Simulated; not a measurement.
# C3H4ClF: single point in a Gaussian basis, by script

A script is to give a single point in a Gaussian basis; the system is C3H4ClF. SMILES: F[C@@H]1C[C@@H]1Cl.

All numbers are computed with the Python package of the program. Level of theory: CAM-B3LYP/def2-SVP.

## 1. The structure

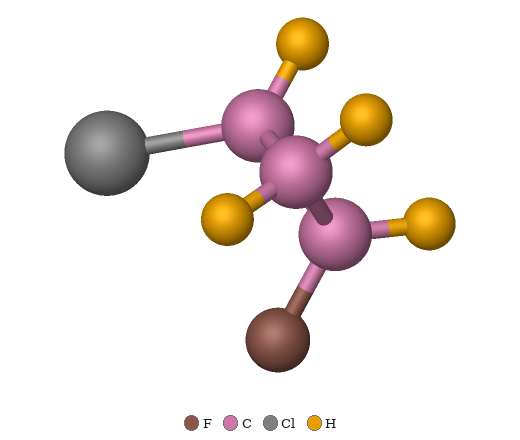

The starting structure, viewed from a chosen angle; fluorine brown, carbon pink, chlorine grey, hydrogen amber.

The script holds or builds the structure itself.

## 2. The code

Input file c3h4clf_energy.py:

```python
from pathlib import Path
import json
import logging
import sys

import dft as az
import numpy as np
from rdkit import Chem
from rdkit.Chem import AllChem

logging.basicConfig(stream=sys.stdout, format="%(levelname)s:%(name)s:%(message)s")
logger = logging.getLogger("dft_job")
logger.setLevel(logging.INFO)

BASIS = "def2-SVP"
XC = "CAM-B3LYP"

rd = Chem.AddHs(Chem.MolFromSmiles("F[C@@H]1C[C@@H]1Cl"))
AllChem.EmbedMolecule(rd, randomSeed=875)
AllChem.UFFOptimizeMolecule(rd)
c3h4clf = az.Crystal.molecule()
for atom, xyz in zip(rd.GetAtoms(), rd.GetConformer().GetPositions()):
    c3h4clf = c3h4clf.atom(atom.GetSymbol(), xyz.round(5).tolist())

model = (
    c3h4clf.calculation()
    .basis(gaussian=BASIS)
    .functional(XC)
    .forces()
    .orbitals()
)
done = model.run(threads=1, backend="cpu", runs_dir="c3h4clf_runs")
summary = done.report

logger.info(f"E = {summary['free_energy_ev']:.6f} eV = {summary['free_energy_ev'] / 27.211386246:.7f} Ha")
print("converged:", summary["converged"], " doubts:", summary["published_state_doubts"] or "none")

symbols = [site.symbol for site in c3h4clf.cartesian_sites]
forces = np.array(summary["forces_ev_ang"])
print("largest force", round(float(np.linalg.norm(forces, axis=1).max()), 4), "eV/A, rms", round(float(np.sqrt((forces ** 2).mean())), 4))

charges = summary["charge_distribution"]
print("dipole moment", round(4.803205 * float(np.linalg.norm(charges["dipole_moment_e_ang"])), 3), "D")
print("Mulliken:", [(s, round(q, 3)) for s, q in zip(symbols, charges["mulliken_charges_e"])])

lines = Path(summary["orbitals_path"]).read_text().splitlines()
field_of = lambda key: [line.split("=")[1].strip() for line in lines if line.startswith(key)]
orbitals = [(27.211386 * float(e), s, float(n)) for e, s, n in zip(field_of("Ene="), field_of("Spin="), field_of("Occup="))]
homo = max(e for e, _, n in orbitals if n > 0.5)
lumo = min(e for e, _, n in orbitals if n < 0.5)
for e, spin, n in sorted(orbitals):
    if homo - 15 < e < lumo + 5:
        logger.info(f"{spin:6s} {e:10.3f} eV  occupation {n:.0f}")
with open("c3h4clf.json", "w") as handle:
    json.dump({k: summary[k] for k in ("free_energy_ev", "reference_energy_ev", "n_occupied", "n_virtual")}, handle, indent=1)
```

## 3. Running it

Started as:

```sh
$ python c3h4clf_energy.py
```

The program printed:

```text
INFO:dft_job:E = -18403.672125 eV = -676.3224761 Ha
converged: True  doubts: none
largest force 1.6498 eV/A, rms 0.6559
dipole moment 2.752 D
Mulliken: [('F', -0.233), ('C', 0.217), ('C', -0.044), ('C', -0.093), ('Cl', -0.095), ('H', 0.047), ('H', 0.078), ('H', 0.05), ('H', 0.073)]
INFO:dft_job:Alpha     -24.113 eV  occupation 2
INFO:dft_job:Alpha     -18.763 eV  occupation 2
INFO:dft_job:Alpha     -18.267 eV  occupation 2
INFO:dft_job:Alpha     -16.727 eV  occupation 2
INFO:dft_job:Alpha     -15.494 eV  occupation 2
INFO:dft_job:Alpha     -14.138 eV  occupation 2
INFO:dft_job:Alpha     -13.875 eV  occupation 2
INFO:dft_job:Alpha     -13.007 eV  occupation 2
INFO:dft_job:Alpha     -12.550 eV  occupation 2
INFO:dft_job:Alpha     -11.454 eV  occupation 2
INFO:dft_job:Alpha     -10.499 eV  occupation 2
INFO:dft_job:Alpha      -9.436 eV  occupation 2
INFO:dft_job:Alpha      -9.151 eV  occupation 2
INFO:dft_job:Alpha       1.978 eV  occupation 0
INFO:dft_job:Alpha       2.356 eV  occupation 0
INFO:dft_job:Alpha       3.857 eV  occupation 0
INFO:dft_job:Alpha       4.074 eV  occupation 0
INFO:dft_job:Alpha       4.519 eV  occupation 0
INFO:dft_job:Alpha       5.351 eV  occupation 0
INFO:dft_job:Alpha       5.788 eV  occupation 0
```

Run time: 6.1 s. Hardware: 1 thread of Intel Xeon Platinum 8375C at 2.90GHz (Ice Lake), shared host; peak memory 0.33 GiB.

It wrote c3h4clf.json:

```json
{
 "free_energy_ev": -18403.672125027555,
 "reference_energy_ev": -18403.672125027555,
 "n_occupied": [
  24,
  24
 ],
 "n_virtual": [
  70,
  70
 ]
}
```

Lines on the test bed's own set-up are left out of the output.

## 4. Size and end state of the run

The report of the run holds:

```
             item         value
SCF cycles in all            17
         orbitals            94
total energy (eV)  -18403.67213
```

## 5. Orbitals and fields

Orbitals, density, ELF and potential are computed afterwards from the orbital file.

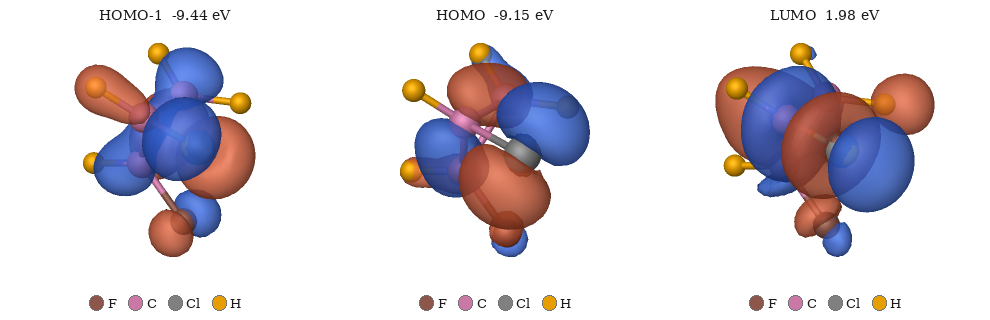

CAM-B3LYP/def2-SVP orbitals near the gap, drawn at the value that encloses 70 % of each; the two colours are the two signs.

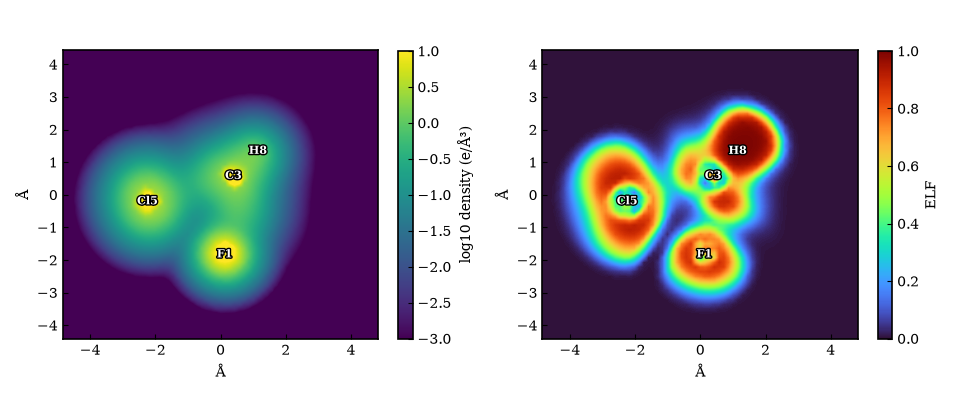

Density (left) and ELF (right) in a plane through or near 4 of the atoms.

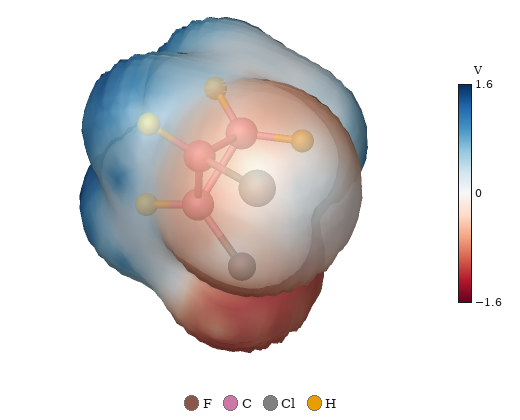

The potential that a unit positive charge feels on the 0.002 e/bohr³ surface, from -1.11 V near F1 to 1.60 V near H6.

## 6. What came out

| quantity | value |
| --- | --- |
| total energy | -18403.6721 eV |
| largest force | 1.650 eV/Å |
| dipole moment | 2.75 D |
| HOMO-LUMO gap of the mean field (CAM-B3LYP/def2-SVP) | 11.13 eV |

In words: Forces reach 1.65 eV/Å, so the atoms aren't at rest. Reading the output:
- The geometry is a force-field or estimated start, not a minimum of this method, and the basis set is short of its limit.
- Alpha marks a spatial orbital of a restricted run, filled by both spins.
- Levels such as HOMO and LUMO are orbital energies: with these approximate functionals they aren't the ionisation energy and electron affinity, and their gap isn't the fundamental gap.
